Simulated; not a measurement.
Geometry relaxation of SnH$_{2}$F

SnH$_{2}$F, multiplicity 2, computed with wB97X-V/def2-SVP, UKS, core potentials def2-SVP.

Figures and captions count atoms from 1; the log counts them from 0 in places.

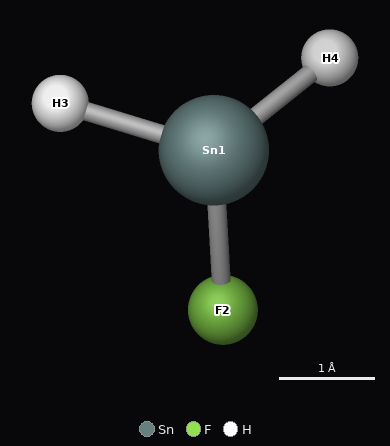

The structure as given in the input (ball-and-stick view, seen at a tilt; atoms are numbered from 1 in the order of the input). Sticks mark near contacts. Bond lengths as drawn: F–Sn 1.91 Å and H–Sn 1.69 Å.

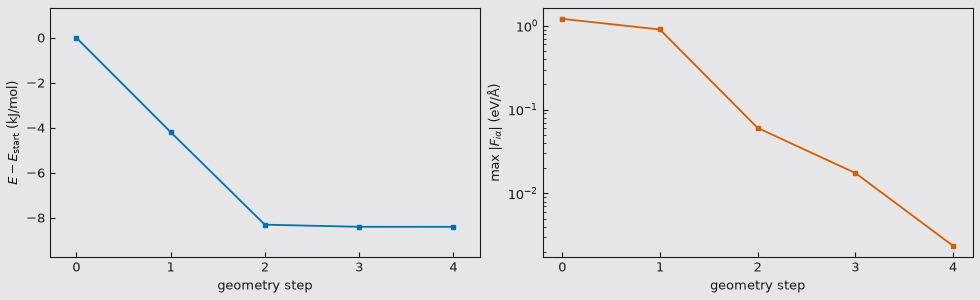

Progress of the relaxation, step by step (the first geometry is step 0 here and step 1 in the log).

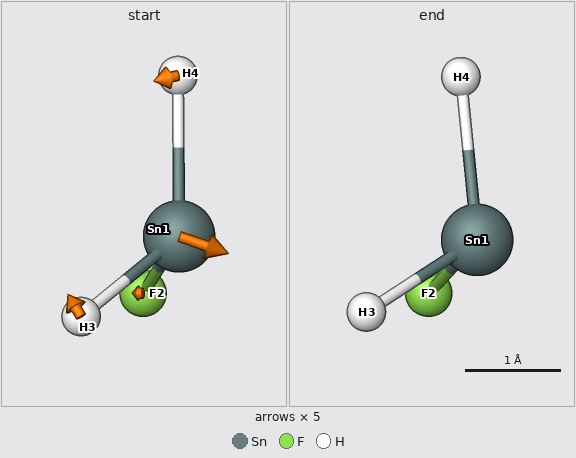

Before (left) and after (right) the relaxation, at one scale (ball-and-stick view, seen at an oblique angle). The orange arrows give the displacements, magnified 5 times. The largest move after the best rigid fit is that of Sn1, 0.11 Å. Largest moves by element: Sn 0.11 Å, H 0.06 Å, F 0.03 Å. Distances before and after: Sn1–H3 1.690 → 1.727 Å, Sn1–F2 1.915 → 1.947 Å. Among the angles that change: H3–Sn1–H4 120.9° → 112.5°, F2–Sn1–H3 107.1° → 104.0°, F2–Sn1–H4 106.4° → 104.0°. The energy falls by 8.40 kJ/mol in 4 geometry steps. Largest force component: 1.2 eV/Å at the start, 0.0024 eV/Å at the end. (Atoms are counted from 1 in the order of the input.)

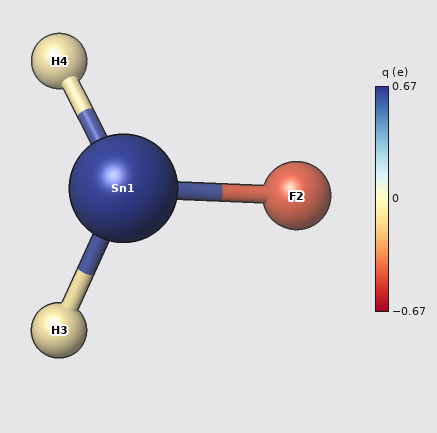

Mulliken charges, as the colour of each atom (ball-and-stick view, seen at a tilt; atoms are numbered from 1 in the order of the input). By element: Sn +0.63, F −0.45 and H −0.09 e.

The input that produced these results follows, with the program's output.

### Input file
```yaml
crystal:
  periodic: [false, false, false]
  atoms:
    - {symbol: Sn, position_ang: [0.157400, 1.031600, 0.318500]}
    - {symbol: F, position_ang: [-0.877100, 1.510000, -1.220100]}
    - {symbol: H, position_ang: [-0.618600, 1.696100, 1.665200]}
    - {symbol: H, position_ang: [1.763800, 1.428500, -0.043200]}
basis:
  gaussian:
    orbitals: def2-SVP
magnetization:
  spin_polarized: true
  initial_magnetization: 1
hamiltonian:
  xc: {name: wB97X-V}
relax: {}
```

Run as:
```bash
dft run input.yaml --threads 1 --pin off --max-ram 3480MiB --events-out events.jsonl --progress --plain --runs-dir runs
```

### The program's output
```
The last accepted step is kept in runs//last_step.txt (removed where the run ends without a failure and the disk answers)
Functional definition: wB97X-V
  name "wB97X-V"
  parameter omega = 0.3/bohr
  parameter cx = 0.167
  parameter cx1 = 0.603
  parameter cx2 = 1.194
  parameter css0 = 0.556
  parameter css1 = -0.257
  parameter cos0 = 1.219
  parameter cos1 = -1.850
  parameter b = 6.0
  parameter c = 0.01
  exchange = spin_sum(e_x_unif_sr(omega)*poly(b97_u_x, 1 - cx, cx1, cx2)) + cx*exact_x_sr(omega) + exact_x_lr(omega)
  correlation = spin_sum(e_c_pw_same_spin*poly(b97_u_same, css0, css1))
      + integral(e_c_pw_opposite_spin*poly(b97_u_opposite, cos0, cos1)) + vv10(b, c)
622 factors; integrals over basis functions are off by at most 3.0e-4 eV
172 factors; integrals over basis functions are off by at most 9.2e-7 eV
mean field evaluation 1: about -8573.9226 eV, gradient 2.4e1 eV
mean field evaluation 2: about -8572.7482 eV, gradient 3.4e1 eV
mean field evaluation 4: about -8576.1756 eV, gradient 4.5e-1 eV
mean field evaluation 8: about -8576.1930 eV, gradient 2.8e-2 eV
mean field evaluation 16: about -8576.1930 eV, gradient 2.7e-5 eV
mean field -8576.19301099 eV, -315.1692800015 hartree, gradient 2.7e-5 eV, S^2 0.751884; 0 other end points of the search recorded, 0 dependent functions left out
the calculation of the forces begins
reference -8576.19301038 eV, -315.1692799789 hartree; 17, 16 occupied and 33, 34 virtual orbitals, 622 factors
relax step   1: F+E_penalty+E_count = -8576.19301099 eV  Δ(F+E_penalty+E_count) = +0.000e0 eV  max|allowed force component| = 1.213e0 eV/Å  Δτ_max = 0.0000 Å  (27 SCF iters, accepted)
these checks for a lower state are left out or cut short: starts, cluster_reference, orbital_swaps, neighbouring_geometries, increment
622 factors; integrals over basis functions are off by at most 3.0e-4 eV
172 factors; integrals over basis functions are off by at most 9.9e-7 eV
mean field -8576.23642790 eV, -315.1708755435 hartree, gradient 1.6e-5 eV, S^2 0.753716; 0 other end points of the search recorded, 0 dependent functions left out
the calculation of the forces begins
reference -8576.23642695 eV, -315.1708755087 hartree; 17, 16 occupied and 33, 34 virtual orbitals, 622 factors
relax step   2: F+E_penalty+E_count = -8576.23642790 eV  Δ(F+E_penalty+E_count) = -4.342e-2 eV  max|allowed force component| = 9.057e-1 eV/Å  Δτ_max = 0.1948 Å  (33 SCF iters, accepted)
these checks for a lower state are left out or cut short: starts, cluster_reference, orbital_swaps, neighbouring_geometries, increment
622 factors; integrals over basis functions are off by at most 3.0e-4 eV
172 factors; integrals over basis functions are off by at most 9.5e-7 eV
mean field -8576.27909157 eV, -315.1724434044 hartree, gradient 1.1e-5 eV, S^2 0.752801; 0 other end points of the search recorded, 0 dependent functions left out
the calculation of the forces begins
reference -8576.27909076 eV, -315.1724433745 hartree; 17, 16 occupied and 33, 34 virtual orbitals, 622 factors
relax step   3: F+E_penalty+E_count = -8576.27909157 eV  Δ(F+E_penalty+E_count) = -4.266e-2 eV  max|allowed force component| = 6.056e-2 eV/Å  Δτ_max = 0.0918 Å  (33 SCF iters, accepted)
these checks for a lower state are left out or cut short: starts, cluster_reference, orbital_swaps, neighbouring_geometries, increment
622 factors; integrals over basis functions are off by at most 3.0e-4 eV
172 factors; integrals over basis functions are off by at most 9.5e-7 eV
mean field evaluation 32: about -8576.2679 eV, gradient 3.6e-1 eV
mean field -8576.28006961 eV, -315.1724793467 hartree, gradient 1.5e-5 eV, S^2 0.752789; 0 other end points of the search recorded, 0 dependent functions left out
the calculation of the forces begins
reference -8576.28006879 eV, -315.1724793165 hartree; 17, 16 occupied and 33, 34 virtual orbitals, 622 factors
relax step   4: F+E_penalty+E_count = -8576.28006961 eV  Δ(F+E_penalty+E_count) = -9.780e-4 eV  max|allowed force component| = 1.754e-2 eV/Å  Δτ_max = 0.0124 Å  (27 SCF iters, accepted)
these checks for a lower state are left out or cut short: starts, cluster_reference, orbital_swaps, neighbouring_geometries, increment
622 factors; integrals over basis functions are off by at most 3.0e-4 eV
172 factors; integrals over basis functions are off by at most 9.6e-7 eV
mean field -8576.28008618 eV, -315.1724799558 hartree, gradient 3.0e-5 eV, S^2 0.752802; 0 other end points of the search recorded, 0 dependent functions left out
the calculation of the forces begins
reference -8576.28008536 eV, -315.1724799256 hartree; 17, 16 occupied and 33, 34 virtual orbitals, 622 factors
relax step   5: F+E_penalty+E_count = -8576.28008618 eV  Δ(F+E_penalty+E_count) = -1.657e-5 eV  max|allowed force component| = 2.373e-3 eV/Å  Δτ_max = 0.0007 Å  (23 SCF iters, accepted)
622 factors; integrals over basis functions are off by at most 3.0e-4 eV
172 factors; integrals over basis functions are off by at most 9.6e-7 eV
mean field -8576.28008618 eV, -315.1724799558 hartree, gradient 3.0e-5 eV, S^2 0.752802; 1 other end points of the search recorded, 0 dependent functions left out
the calculation of the forces begins
reference -8576.28008536 eV, -315.1724799256 hartree; 17, 16 occupied and 33, 34 virtual orbitals, 622 factors
Total energy: -8576.28008536 eV, -315.1724799256 hartree
Atom 0 at     0.143099     0.920507     0.309985 Å, force    -0.001550     0.000484    -0.002373 eV/Å
Atom 1 at    -0.883705     1.534528    -1.225547 Å, force     0.000851    -0.000852     0.001420 eV/Å
Atom 2 at    -0.580480     1.736892     1.648586 Å, force     0.000118     0.000224     0.000604 eV/Å
Atom 3 at     1.746586     1.474273    -0.012624 Å, force     0.000582     0.000144     0.000349 eV/Å
Dipole moment:     0.280305    -0.238060     0.430331 e Å
```

### Trajectory as extended XYZ (Å, eV, eV/Å), 5 frames, from step=1 to step=5
```
4
Properties=species:S:1:pos:R:3:forces:R:3 step=1 energy=-8576.19301
Sn    0.1574    1.0316    0.3185    0.2138  -1.2135   0.3875
F    -0.8771    1.5100   -1.2201   -0.4094   0.3901  -0.6160
H    -0.6186    1.6961    1.6652   -0.0953   0.4462   0.2552
H     1.7638    1.4285   -0.0432    0.2909   0.3773  -0.0267
4
Properties=species:S:1:pos:R:3:forces:R:3 step=2 energy=-8576.23643
Sn    0.1332    0.8386    0.3079    0.0406   0.9057  -0.0618
F    -0.8728    1.5542   -1.2124    0.0853  -0.2466   0.1544
H    -0.5598    1.7658    1.6275    0.0454  -0.3456  -0.1252
H     1.7249    1.5077   -0.0026   -0.1712  -0.3135   0.0326
4
Properties=species:S:1:pos:R:3:forces:R:3 step=3 energy=-8576.27909
Sn    0.1451    0.9295    0.3118   -0.0235  -0.0166  -0.0313
F    -0.8856    1.5328   -1.2288    0.0411  -0.0039   0.0606
H    -0.5895    1.7342    1.6562    0.0396   0.0048  -0.0505
H     1.7555    1.4696   -0.0188   -0.0573   0.0157   0.0213
4
Properties=species:S:1:pos:R:3:forces:R:3 step=4 energy=-8576.28007
Sn    0.1434    0.9210    0.3105   -0.0126  -0.0078  -0.0175
F    -0.8836    1.5346   -1.2256    0.0054  -0.0035   0.0086
H    -0.5803    1.7366    1.6482   -0.0045   0.0067   0.0101
H     1.7460    1.4741   -0.0127    0.0117   0.0046  -0.0012
4
Properties=species:S:1:pos:R:3:forces:R:3 step=5 energy=-8576.28009
Sn    0.1431    0.9205    0.3100   -0.0015   0.0005  -0.0024
F    -0.8837    1.5345   -1.2255    0.0009  -0.0009   0.0014
H    -0.5805    1.7369    1.6486    0.0001   0.0002   0.0006
H     1.7466    1.4743   -0.0126    0.0006   0.0001   0.0003
```

### Key numbers

- outcome: converged
- total energy: −315.172480 hartree
- basis functions: 50
- largest force: 0.003 eV/Å
- ⟨S²⟩: 0.753
- SCF solution under orbital rotations: stable
- dipole moment: 2.72 D
- hardware: 1 thread of Arm Neoverse V1, 24 GiB of memory available, shared host
- wall time: 43 s
- peak memory: 0.2 GiB
